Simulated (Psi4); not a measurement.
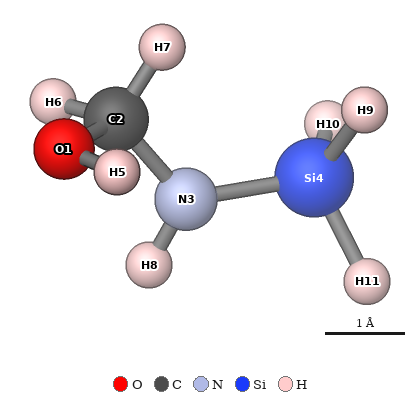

Fig. 1: The input geometry (ball-and-stick view, seen at a tilt; atoms are numbered from 1 in the order of the input). Bond lengths as drawn: C–H 1.09 to 1.10 Å, C–N 1.43 Å, C–O 1.41 Å, H–N 1.01 Å, H–O 0.96 Å, H–Si 1.49 Å and N–Si 1.72 Å.

CH$_{7}$NOSi: molecular dynamics (part 1 of 2)

- system: CH$_{7}$NOSi, SMILES OCN[SiH3]
- method: PBE/6-31G, RKS, dispersion D3(BJ) (Psi4 1.11)

The geometry comes from this level: PBE0-D4/def2-TZVP.

**Output**
```
gradient() will perform analytic gradient computation.

   => Loading Basis Set <=

    Name: 6-31G
    Role: ORBITAL
    Keyword: BASIS

   => PBE-D3(BJ): Empirical Dispersion <=

        s6 =       1.000000
        s8 =       0.787500
        a1 =       0.428900
        a2 =       4.440700

         ---------------------------------------------------------
                                   SCF
                              RKS Reference
                        1 Threads,   1525 MiB Core
         ---------------------------------------------------------

  ==> Geometry <==

    Molecular point group: c1
    Full point group: C1

    Geometry (in Angstrom), charge = 0, multiplicity = 1:

       Center              X                  Y                   Z               Mass
    ------------   -----------------  -----------------  -----------------  -----------------
         O           -1.157384869935     1.858412746721    -0.663290504495    15.994914619570
         C            0.088078217814     1.246505772728    -0.286527551419    12.000000000000
         N            0.094664228744    -0.199018541456    -0.460781190473    14.003074004430
         SI           0.525844264070    -1.438006796225     0.698435215451    27.976926534650
         H           -1.887196580862     1.384991013892    -0.105683304631     1.007825032230
         H            0.745613072931     1.833560670726    -0.961778773350     1.007825032230
         H            0.342186934335     1.414109068348     0.767551341865     1.007825032230
         H            0.119121457689    -0.622396424005    -1.405322508337     1.007825032230
         H           -0.199491944249    -1.264996865068     2.041055478576     1.007825032230
         H            2.079485592962    -1.663956408778     0.724510767779     1.007825032230
         H            0.207506900413    -2.733721515874    -0.107897835216     1.007825032230

  Running in c1 symmetry.

  Rotational constants: A =      0.67478  B =      0.08041  C =      0.07978 [cm^-1]
  Rotational constants: A =  20229.29384  B =   2410.50744  C =   2391.75691 [MHz]
  Nuclear repulsion =  169.433986554820450

  Charge       = 0
  Multiplicity = 1
  Electrons    = 42
  Nalpha       = 21
  Nbeta        = 21

  ==> Algorithm <==

  SCF Algorithm Type is DF.
  DIIS enabled.
  MOM disabled.
  Fractional occupation disabled.
  Guess Type is SAD.
  Energy threshold   = 1.00e-08
  Density threshold  = 1.00e-08
  Integral threshold = 1.00e-12

  ==> Primary Basis <==

  Basis Set: 6-31G
    Blend: 6-31G
    Number of shells: 36
    Number of basis functions: 54
    Number of Cartesian functions: 54
    Spherical Harmonics?: false
    Max angular momentum: 1

  ==> DFT Potential <==

   => LibXC <=

    Version 7.1.2

   => Composite Functional: PBE-D3BJ2B <=

    PBE GGA Exchange-Correlation Functional

    Deriv               =              1
    GGA                 =           TRUE
    Meta                =          FALSE

    Exchange Hybrid     =          FALSE
    MP2 Hybrid          =          FALSE

   => Exchange Functionals <=

    1.0000     XC_GGA_X_PBE

   => Correlation Functionals <=

    1.0000     XC_GGA_C_PBE

   => LibXC Density Thresholds  <==

    XC_GGA_C_PBE:  1.00E-12
    XC_GGA_X_PBE:  1.00E-15

   => Molecular Quadrature <=

    Radial Scheme          =       TREUTLER
    Pruning Scheme         =           NONE
    Nuclear Scheme         =       TREUTLER

    Blocking Scheme        =         OCTREE
    BS radius alpha        =              1
    Pruning alpha          =              1
    Radial Points          =             75
    Spherical Points       =            302
    Total Points           =         237309
    Total Blocks           =           1811
    Max Points             =            256
    Max Functions          =             53
    Weights Tolerance      =       1.00E-15

   => Loading Basis Set <=

    Name: (6-31G AUX)
    Role: JKFIT
    Keyword: DF_BASIS_SCF

  ==> Integral Setup <==

  DFHelper Memory: AOs need 0.014 GiB; user supplied 0.812 GiB.
  SCF_SUBTYPE=INCORE selected. In-core MEM_DF algorithm will be used.
  Using in-core AOs.

  ==> MemDFJK: Density-Fitted J/K Matrices <==

    J tasked:                   Yes
    K tasked:                    No
    wK tasked:                   No
    Memory [MiB]:               831
    Algorithm:                 Core
    Schwarz Cutoff:           1E-12
    Mask sparsity (%):       2.8807
    Fitting Condition:        1E-10

   => Auxiliary Basis Set <=

  Basis Set: (6-31G AUX)
    Blend: CC-PVDZ-JKFIT
    Number of shells: 171
    Number of basis functions: 548
    Number of Cartesian functions: 548
    Spherical Harmonics?: false
    Max angular momentum: 3

  Cached 100.0% of DFT collocation blocks in 0.305 [GiB].

  Minimum eigenvalue in the overlap matrix is 9.7747088667E-03.
  Reciprocal condition number of the overlap matrix is 2.0477401981E-03.
    Using symmetric orthogonalization.

  ==> Pre-Iterations <==

  SCF Guess: Superposition of Atomic Densities via on-the-fly atomic UHF (no occupation information).

   -------------------------
    Irrep   Nso     Nmo
   -------------------------
     A         54      54
   -------------------------
    Total      54      54
   -------------------------

  ==> Iterations <==

                           Total Energy        Delta E     RMS |[F,P]|

   @DF-RKS iter SAD:  -460.80802082445427   -4.60808e+02   0.00000e+00
   @DF-RKS iter   1:  -460.93505660727243   -1.27036e-01   1.65394e-02 DIIS/ADIIS
   @DF-RKS iter   2:  -459.30227472049489    1.63278e+00   3.43325e-02 DIIS/ADIIS
   @DF-RKS iter   3:  -461.29167223262090   -1.98940e+00   2.66742e-03 DIIS/ADIIS
   @DF-RKS iter   4:  -461.30282113555126   -1.11489e-02   1.22676e-03 DIIS/ADIIS
   @DF-RKS iter   5:  -461.30503798366237   -2.21685e-03   5.30408e-04 DIIS/ADIIS
   @DF-RKS iter   6:  -461.30536650778078   -3.28524e-04   1.64204e-04 DIIS/ADIIS
   @DF-RKS iter   7:  -461.30541046773897   -4.39600e-05   4.03938e-05 DIIS
   @DF-RKS iter   8:  -461.30541231070214   -1.84296e-06   1.29759e-05 DIIS
   @DF-RKS iter   9:  -461.30541260459529   -2.93893e-07   1.75253e-06 DIIS
   @DF-RKS iter  10:  -461.30541261035074   -5.75545e-09   3.86887e-07 DIIS
   @DF-RKS iter  11:  -461.30541261073756   -3.86819e-10   6.11176e-08 DIIS
   @DF-RKS iter  12:  -461.30541261074552   -7.95808e-12   6.80483e-09 DIIS
  Energy and wave function converged.

  ==> Post-Iterations <==

   Electrons on quadrature grid:
      Ntotal   =   41.9999700788 ; deviation = -2.992e-05

    Orbital Energies [Eh]
    ---------------------

    Doubly Occupied:

       1A    -65.440315     2A    -18.761870     3A    -13.996384
       4A     -9.970397     5A     -5.088801     6A     -3.500456
       7A     -3.498980     8A     -3.498241     9A     -0.927837
      10A     -0.790419    11A     -0.601089    12A     -0.497590
      13A     -0.481684    14A     -0.406603    15A     -0.385745
      16A     -0.353995    17A     -0.329808    18A     -0.300006
      19A     -0.277183    20A     -0.222220    21A     -0.198562

    Virtual:

      22A     -0.010199    23A      0.017712    24A      0.042419
      25A      0.050807    26A      0.078340    27A      0.094445
      28A      0.118607    29A      0.144278    30A      0.166610
      31A      0.178581    32A      0.200462    33A      0.220503
      34A      0.252151    35A      0.334684    36A      0.533190
      37A      0.539898    38A      0.617429    39A      0.712092
      40A      0.755459    41A      0.780706    42A      0.819651
      43A      0.850455    44A      0.857890    45A      0.883482
      46A      0.919272    47A      0.946692    48A      0.972406
      49A      0.984459    50A      1.039003    51A      1.040896
      52A      1.286496    53A      1.406883    54A      1.713058

    Final Occupation by Irrep:
              A
    DOCC [    21 ]
    NA   [    21 ]
    NB   [    21 ]

  @DF-RKS Final Energy:  -461.30541261074552

   => Energetics <=

    Nuclear Repulsion Energy =            169.4339865548204500
    One-Electron Energy =                -971.0912804459820791
    Two-Electron Energy =                 384.3660772219527644
    DFT Exchange-Correlation Energy =     -44.0070570823953418
    Empirical Dispersion Energy =          -0.0071388591412455
    VV10 Nonlocal Energy =                  0.0000000000000000
    Total Energy =                       -461.3054126107455204

Computation Completed

Properties will be evaluated at   0.000000,   0.000000,   0.000000 [a0]

Properties computed using the SCF density matrix

 Multipole Moments:

 ------------------------------------------------------------------------------------
     Multipole            Electronic (a.u.)      Nuclear  (a.u.)        Total (a.u.)
 ------------------------------------------------------------------------------------

 L = 1.  Multiply by 2.5417464519 to convert [e a0] to [Debye]
 Dipole X            :         -1.2357150            1.3248588            0.0891438
 Dipole Y            :          1.1626819           -1.5709270           -0.4082451
 Dipole Z            :         -0.5432584            0.9062569            0.3629985
 Magnitude           :                                                    0.5535148

 ------------------------------------------------------------------------------------

	total time  =          4 seconds =       0.07 minutes

         ------------------------------------------------------------
                                   SCF GRAD
         ------------------------------------------------------------

  ==> Geometry <==

    Molecular point group: c1
    Full point group: C1

    Geometry (in Angstrom), charge = 0, multiplicity = 1:

       Center              X                  Y                   Z               Mass
    ------------   -----------------  -----------------  -----------------  -----------------
         O           -1.157384869935     1.858412746721    -0.663290504495    15.994914619570
         C            0.088078217814     1.246505772728    -0.286527551419    12.000000000000
         N            0.094664228744    -0.199018541456    -0.460781190473    14.003074004430
         SI           0.525844264070    -1.438006796225     0.698435215451    27.976926534650
         H           -1.887196580862     1.384991013892    -0.105683304631     1.007825032230
         H            0.745613072931     1.833560670726    -0.961778773350     1.007825032230
         H            0.342186934335     1.414109068348     0.767551341865     1.007825032230
         H            0.119121457689    -0.622396424005    -1.405322508337     1.007825032230
         H           -0.199491944249    -1.264996865068     2.041055478576     1.007825032230
         H            2.079485592962    -1.663956408778     0.724510767779     1.007825032230
         H            0.207506900413    -2.733721515874    -0.107897835216     1.007825032230

  Nuclear repulsion =  169.433986554820450

  ==> Basis Set <==

  Basis Set: 6-31G
    Blend: 6-31G
    Number of shells: 36
    Number of basis functions: 54
    Number of Cartesian functions: 54
    Spherical Harmonics?: false
    Max angular momentum: 1

  ==> DFJKGrad: Density-Fitted SCF Gradients <==

    Gradient:                    1
    J tasked:                  Yes
    K tasked:                   No
    wK tasked:                  No
    Integrals threads:           1
    Memory [MiB]:             1144
    Schwarz Cutoff:          1E-12
    Fitting Condition:       1E-10

   => Auxiliary Basis Set <=

  Basis Set: (6-31G AUX)
    Blend: CC-PVDZ-JKFIT
    Number of shells: 171
    Number of basis functions: 548
    Number of Cartesian functions: 548
    Spherical Harmonics?: false
    Max angular momentum: 3

  ==> DFT Potential <==

   => LibXC <=

    Version 7.1.2

   => Composite Functional: PBE-D3BJ2B <=

    PBE GGA Exchange-Correlation Functional

    Deriv               =              1
    GGA                 =           TRUE
    Meta                =          FALSE

    Exchange Hybrid     =          FALSE
    MP2 Hybrid          =          FALSE

   => Exchange Functionals <=

    1.0000     XC_GGA_X_PBE

   => Correlation Functionals <=

    1.0000     XC_GGA_C_PBE

   => LibXC Density Thresholds  <==

    XC_GGA_C_PBE:  1.00E-12
    XC_GGA_X_PBE:  1.00E-15

   => Molecular Quadrature <=

    Radial Scheme          =       TREUTLER
    Pruning Scheme         =           NONE
    Nuclear Scheme         =       TREUTLER

    Blocking Scheme        =         OCTREE
    BS radius alpha        =              1
    Pruning alpha          =              1
    Radial Points          =             75
    Spherical Points       =            302
    Total Points           =         237309
    Total Blocks           =           1811
    Max Points             =            256
    Max Functions          =             53
    Weights Tolerance      =       1.00E-15

  -Total Gradient:
     Atom            X                  Y                   Z
    ------   -----------------  -----------------  -----------------
       1        0.038493930197     0.011595714678    -0.019760153761
       2       -0.003908461330     0.006878537662     0.015578913258
       3       -0.000634997724    -0.007854742002     0.019607234735
       4       -0.018801788997     0.028549240029     0.000436516342
       5       -0.017216219703    -0.014444471697     0.017678357246
       6       -0.009868171436     0.010469976322    -0.006245648868
       7       -0.003334154008    -0.005458675799    -0.006175802519
       8        0.005786387703    -0.018539528603    -0.002861699738
       9       -0.006978170960     0.002190722047     0.005360393986
      10        0.010326990938    -0.005800113815    -0.012807669209
      11        0.006147116832    -0.007593935231    -0.010814034010

	total time  =          0 seconds =       0.00 minutes
```

**Standard output**
```
step   0  Epot  -12552.994708  Ekin  0.901085  Etot  -12552.093624 eV  T   633.7 K
step   1  Epot  -12552.955243  Ekin  0.862553  Etot  -12552.092690 eV  T   606.6 K
step   2  Epot  -12552.913198  Ekin  0.821381  Etot  -12552.091817 eV  T   577.7 K
step   3  Epot  -12552.881771  Ekin  0.790247  Etot  -12552.091525 eV  T   555.8 K
step   4  Epot  -12552.865996  Ekin  0.774178  Etot  -12552.091817 eV  T   544.5 K
step   5  Epot  -12552.861488  Ekin  0.768969  Etot  -12552.092520 eV  T   540.8 K
step   6  Epot  -12552.858446  Ekin  0.765648  Etot  -12552.092798 eV  T   538.5 K
step   7  Epot  -12552.849596  Ekin  0.756723  Etot  -12552.092873 eV  T   532.2 K
step   8  Epot  -12552.832351  Ekin  0.739666  Etot  -12552.092685 eV  T   520.2 K
step   9  Epot  -12552.809050  Ekin  0.716702  Etot  -12552.092348 eV  T   504.1 K
step  10  Epot  -12552.784619  Ekin  0.692606  Etot  -12552.092014 eV  T   487.1 K
step  11  Epot  -12552.764145  Ekin  0.672361  Etot  -12552.091784 eV  T   472.9 K
step  12  Epot  -12552.751254  Ekin  0.659544  Etot  -12552.091710 eV  T   463.9 K
step  13  Epot  -12552.747304  Ekin  0.655502  Etot  -12552.091802 eV  T   461.0 K
step  14  Epot  -12552.751199  Ekin  0.659159  Etot  -12552.092041 eV  T   463.6 K
step  15  Epot  -12552.759658  Ekin  0.667281  Etot  -12552.092377 eV  T   469.3 K
```

**Trajectory as extended XYZ (Å, eV, eV/Å), 16 frames, from step=0 to step=15**
```
11
Properties=species:S:1:pos:R:3:forces:R:3 step=0 energy=-12552.99481
O    -1.2080    1.8085   -0.6684   -0.3631   1.2980  -0.9560
C    -0.0098    1.1978   -0.2606    0.9099   0.0235   0.3944
N     0.0215   -0.2043   -0.5522   -0.1766   0.6728  -0.9200
Si    0.4725   -1.4259    0.5712    0.2888  -0.9655   0.8441
H    -1.9307    1.2911   -0.2993   -1.1199  -0.6024   0.4367
H     0.7769    1.7531   -0.7813    0.2403   0.2032  -0.1371
H     0.1508    1.3206    0.8204    0.1639  -0.0007   0.4137
H     0.0332   -0.4105   -1.5397   -0.1240  -0.1546  -0.5177
H    -0.2127   -1.1405    1.8601   -0.2133   0.0634   0.4486
H     1.9344   -1.5155    0.8581    0.5405  -0.0883   0.1472
H     0.0371   -2.7316    0.0127   -0.1401  -0.4489  -0.1552
11
Properties=species:S:1:pos:R:3:forces:R:3 step=1 energy=-12552.95535
O    -1.2081    1.8102   -0.6716    0.0425   1.5553  -1.1559
C    -0.0094    1.2002   -0.2671    1.0084   0.0409   0.5371
N     0.0221   -0.2056   -0.5490   -0.1824   0.7738  -0.6963
Si    0.4714   -1.4271    0.5753    0.2603  -0.8112   0.7931
H    -1.9167    1.3019   -0.2937   -1.6598  -0.9150   0.6865
H     0.7643    1.7625   -0.8019    0.3000   0.1146  -0.0622
H     0.1579    1.3256    0.8221    0.1421  -0.0012   0.1171
H     0.0381   -0.4309   -1.5275   -0.1409  -0.1211  -0.7565
H    -0.2142   -1.1499    1.8601   -0.2325   0.0679   0.5292
H     1.9275   -1.5265    0.8379    0.7048  -0.0739   0.2281
H     0.0511   -2.7202    0.0043   -0.2365  -0.6292  -0.2219
```

Cost: the Psi4 run behind this (11 atoms in its input) took 75 s (wall time) on one thread of Intel Xeon 6975P-C (Granite Rapids). The host was shared with other jobs, which can slow a run.
